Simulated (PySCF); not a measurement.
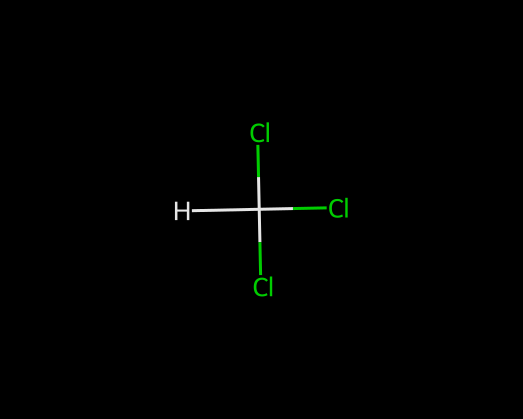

Structural formula above. The computed structure is the end point of a PBE0-D3(BJ)/def2-SVP optimisation. No frequency run is at hand to confirm it as a minimum.

Describe the 3D structure.

The molecule is CHCl3. SMILES: `ClC(Cl)Cl`. Among its groups: C–Cl bond. The point group is C3v. Coordination: 1 C tetrahedral.

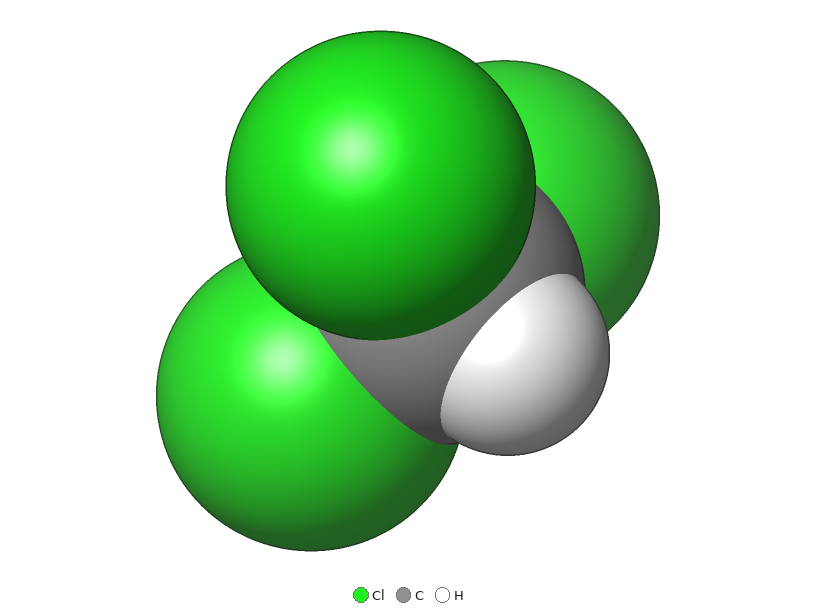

The PBE0-D3(BJ)/def2-SVP geometry optimisation behind this (5 atoms in its input) needed 6.8 s of wall time on one thread (processor not recorded).
